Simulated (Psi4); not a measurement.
Field calculation, with input and output: CH5Si (part 1 of 2)

CH5Si, multiplicity 2, computed with OMP3/6-311G, UHF, in an applied electric field (Psi4 1.11).

The geometry comes from this level: PBE0-D4/def2-TZVP.

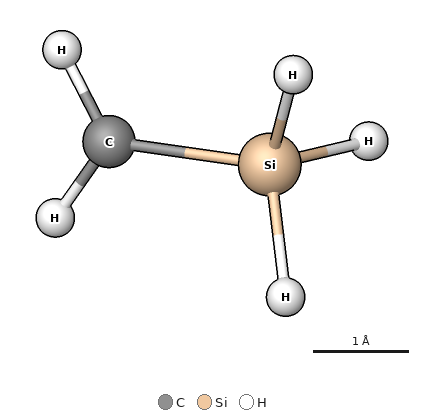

The input geometry (ball-and-stick view, seen at a tilt). Bond lengths as drawn: C–H 1.09 Å, C–Si 1.84 Å and H–Si 1.49 Å.

## Summary

```json
{"quantity": "outcome", "value": "converged"}
{"quantity": "total energy", "value": "−329.911377 hartree"}
{"quantity": "SCF energy", "value": "−329.611989 hartree"}
{"quantity": "MP2 energy", "value": "−329.885952 hartree"}
{"quantity": "correlation energy", "value": "−0.299388 hartree"}
{"quantity": "basis functions", "value": "49"}
{"quantity": "⟨S²⟩", "value": "0.764"}
{"quantity": "hardware", "value": "1 thread of AMD EPYC (Zen 3), 64 GiB of memory available, shared host"}
{"quantity": "wall time", "value": "23 s"}
{"quantity": "peak memory", "value": "0.23 GiB"}
```

## The input (input.inp)
```
memory 1600 MB

molecule {
  0 2
  C     -0.32616673    -2.08436792     0.08957302
  Si     0.25001077     1.34132760    -0.05480206
  H     -2.15239806    -2.87654111     0.58298051
  H      1.11172588    -3.46726949    -0.38512618
  H     -0.36131564     2.37462985    -2.60612130
  H     -1.36003589     2.68360007     1.81753859
  H      2.95383091     1.90030859     0.46959694
  units au
  symmetry c1
  no_reorient
  no_com
}

set basis 6-311G
set reference uhf
set scf_type df
set mp_type df
set perturb_h true
set perturb_with dipole
set perturb_dipole [0.0, 0.002, 0.0]

energy_value, wavefunction = energy('omp3', return_wfn=True)
```

Launched with:
```bash
psi4 -n 1 input.inp input.out
```

## The program's output
```
Psi4 1.11 release

    For method 'OMP3', SCF Algorithm Type (re)set to DISK_DF.

   => Loading Basis Set <=

    Name: 6-311G
    Role: ORBITAL
    Keyword: BASIS

         ---------------------------------------------------------
                                   SCF
                              UHF Reference
                        1 Threads,   1525 MiB Core
         ---------------------------------------------------------

  ==> Geometry <==

    Molecular point group: c1
    Full point group: C1

    Geometry (in Bohr), charge = 0, multiplicity = 2:

       Center              X                  Y                   Z               Mass
    ------------   -----------------  -----------------  -----------------  -----------------
         C           -0.326166730000    -2.084367920000     0.089573020000    12.000000000000
         SI           0.250010770000     1.341327600000    -0.054802060000    27.976926534650
         H           -2.152398060000    -2.876541110000     0.582980510000     1.007825032230
         H            1.111725880000    -3.467269490000    -0.385126180000     1.007825032230
         H           -0.361315640000     2.374629850000    -2.606121300000     1.007825032230
         H           -1.360035890000     2.683600070000     1.817538590000     1.007825032230
         H            2.953830910000     1.900308590000     0.469596940000     1.007825032230

  Running in c1 symmetry.

  Rotational constants: A =      2.22984  B =      0.39177  C =      0.37637 [cm^-1]
  Rotational constants: A =  66848.95521  B =  11744.85746  C =  11283.29746 [MHz]
  Nuclear repulsion =   56.035705448075994

  Charge       = 0
  Multiplicity = 2
  Electrons    = 25
  Nalpha       = 13
  Nbeta        = 12

  ==> Algorithm <==

  SCF Algorithm Type is DISK_DF.
  DIIS enabled.
  MOM disabled.
  Fractional occupation disabled.
  Guess Type is SAD.
  Energy threshold   = 1.00e-08
  Density threshold  = 1.00e-08
  Integral threshold = 1.00e-12

  ==> Primary Basis <==

  Basis Set: 6-311G
    Blend: 6-311G
    Number of shells: 33
    Number of basis functions: 49
    Number of Cartesian functions: 49
    Spherical Harmonics?: true
    Max angular momentum: 1

   => Loading Basis Set <=

    Name: (6-311G AUX)
    Role: JKFIT
    Keyword: DF_BASIS_SCF

  ==> Integral Setup <==

  ==> DiskDFJK: Density-Fitted J/K Matrices <==

    J tasked:                  Yes
    K tasked:                  Yes
    wK tasked:                  No
    Integrals threads:           1
    Memory [MiB]:             1144
    Algorithm:                Core
    Integral Cache:           SAVE
    Schwarz Cutoff:          1E-12
    Fitting Condition:       1E-10

   => Auxiliary Basis Set <=

  Basis Set: (6-311G AUX)
    Blend: CC-PVTZ-JKFIT
    Number of shells: 112
    Number of basis functions: 350
    Number of Cartesian functions: 416
    Spherical Harmonics?: true
    Max angular momentum: 4

  Perturbing V by 0.002000 mu(y).
  Minimum eigenvalue in the overlap matrix is 9.2607025310E-03.
  Reciprocal condition number of the overlap matrix is 1.7776205031E-03.
    Using symmetric orthogonalization.

  ==> Pre-Iterations <==

  SCF Guess: Superposition of Atomic Densities via on-the-fly atomic UHF (no occupation information).

   -------------------------
    Irrep   Nso     Nmo
   -------------------------
     A         49      49
   -------------------------
    Total      49      49
   -------------------------

  ==> Iterations <==

                           Total Energy        Delta E     RMS |[F,P]|

   @DF-UHF iter SAD:  -328.89210664949411   -3.28892e+02   0.00000e+00
   @DF-UHF iter   1:  -329.53900609634212   -6.46899e-01   6.12103e-03 DIIS/ADIIS
   @DF-UHF iter   2:  -329.60019550601493   -6.11894e-02   2.40452e-03 DIIS/ADIIS
   @DF-UHF iter   3:  -329.60999842117502   -9.80292e-03   6.46323e-04 DIIS/ADIIS
   @DF-UHF iter   4:  -329.61171439789098   -1.71598e-03   2.16331e-04 DIIS/ADIIS
   @DF-UHF iter   5:  -329.61190164329378   -1.87245e-04   1.17895e-04 DIIS/ADIIS
   @DF-UHF iter   6:  -329.61197624659417   -7.46033e-05   4.57894e-05 DIIS
   @DF-UHF iter   7:  -329.61198846632954   -1.22197e-05   1.00603e-05 DIIS
   @DF-UHF iter   8:  -329.61198891759290   -4.51263e-07   2.36504e-06 DIIS
   @DF-UHF iter   9:  -329.61198894454969   -2.69568e-08   6.83736e-07 DIIS
   @DF-UHF iter  10:  -329.61198894721525   -2.66556e-09   2.73592e-07 DIIS
   @DF-UHF iter  11:  -329.61198894771496   -4.99710e-10   1.18338e-07 DIIS
   @DF-UHF iter  12:  -329.61198894781450   -9.95328e-11   3.72144e-08 DIIS
   @DF-UHF iter  13:  -329.61198894782274   -8.24230e-12   1.37130e-08 DIIS
   @DF-UHF iter  14:  -329.61198894782370   -9.66338e-13   4.74192e-09 DIIS
  Energy and wave function converged.

  ==> Post-Iterations <==

   @Spin Contamination Metric:   1.350550239E-02
   @S^2 Expected:                7.500000000E-01
   @S^2 Observed:                7.635055024E-01
   @S   Expected:                5.000000000E-01
   @S   Observed:                5.000000000E-01

    Orbital Energies [Eh]
    ---------------------

    Alpha Occupied:

       1A    -68.794570     2A    -11.239032     3A     -6.145781
       4A     -4.252522     5A     -4.252108     6A     -4.251740
       7A     -0.957003     8A     -0.719943     9A     -0.589958
      10A     -0.502748    11A     -0.497078    12A     -0.475562
      13A     -0.381408

    Alpha Virtual:

      14A      0.127722    15A      0.162470    16A      0.169285
      17A      0.174184    18A      0.205070    19A      0.210530
      20A      0.260631    21A      0.281140    22A      0.386492
      23A      0.455834    24A      0.470751    25A      0.488407
      26A      0.528110    27A      0.609784    28A      0.624110
      29A      0.631782    30A      0.792479    31A      0.802484
      32A      0.955937    33A      1.339334    34A      1.355374
      35A      1.371927    36A      2.517597    37A      2.589029
      38A      2.658688    39A      2.667202    40A      2.676521
      41A      3.023555    42A      3.232408    43A      3.373394
      44A      5.870307    45A     12.089095    46A     12.114020
      47A     12.159651    48A     24.511850    49A    143.637664

    Beta Occupied:

       1A    -68.795763     2A    -11.215492     3A     -6.147433
       4A     -4.254517     5A     -4.253728     6A     -4.253560
       7A     -0.865345     8A     -0.711421     9A     -0.573440
      10A     -0.475899    11A     -0.471854    12A     -0.470876

    Beta Virtual:

      13A      0.084188    14A      0.134118    15A      0.162482
      16A      0.176512    17A      0.203984    18A      0.213428
      19A      0.215806    20A      0.264995    21A      0.282364
      22A      0.395198    23A      0.467116    24A      0.472333
      25A      0.507921    26A      0.545076    27A      0.611814
      28A      0.625380    29A      0.750725    30A      0.812492
      31A      0.821156    32A      0.995958    33A      1.339098
      34A      1.353562    35A      1.370287    36A      2.511519
      37A      2.585191    38A      2.662730    39A      2.675410
      40A      2.678733    41A      3.104519    42A      3.251060
      43A      3.389816    44A      5.868722    45A     12.087918
      46A     12.113265    47A     12.157749    48A     24.528819
      49A    143.636742

    Final Occupation by Irrep:
              A
    DOCC [    12 ]
    SOCC [     1 ]
    NA   [    13 ]
    NB   [    12 ]

  @DF-UHF Final Energy:  -329.61198894782370

   => Energetics <=

    Nuclear Repulsion Energy =             56.0357054480759942
    One-Electron Energy =                -565.7466081413083430
    Two-Electron Energy =                 180.0989137454086517
    Total Energy =                       -329.6119889478237042

  UHF NO Occupations:
  HONO-2 :   11  A 1.9986842
  HONO-1 :   12  A 1.9966565
  HONO-0 :   13  A 1.0000000
  LUNO+0 :   14  A 0.0033435
  LUNO+1 :   15  A 0.0013158
  LUNO+2 :   16  A 0.0013045
  LUNO+3 :   17  A 0.0006947

Computation Completed

Properties will be evaluated at   0.000000,   0.000000,   0.000000 [a0]

Properties computed using the SCF density matrix

 Multipole Moments:

 ------------------------------------------------------------------------------------
     Multipole            Electronic (a.u.)      Nuclear  (a.u.)        Total (a.u.)
 ------------------------------------------------------------------------------------

 L = 1.  Multiply by 2.5417464519 to convert [e a0] to [Debye]
 Dipole X            :         -1.7711718            1.7349576           -0.0362142
 Dipole Y            :         -7.1667931            6.8871068           -0.2796863
 Dipole Z            :          0.3559543           -0.3509222            0.0050322
 Magnitude           :                                                    0.2820659

 ------------------------------------------------------------------------------------

	total time  =          1 seconds =       0.02 minutes
  Constructing Basis Sets for DFOCC...

   => Loading Basis Set <=

    Name: (6-311G AUX)
    Role: JKFIT
    Keyword: DF_BASIS_SCF

   => Loading Basis Set <=

    Name: (6-311G AUX)
    Role: RIFIT
    Keyword: DF_BASIS_CC
```
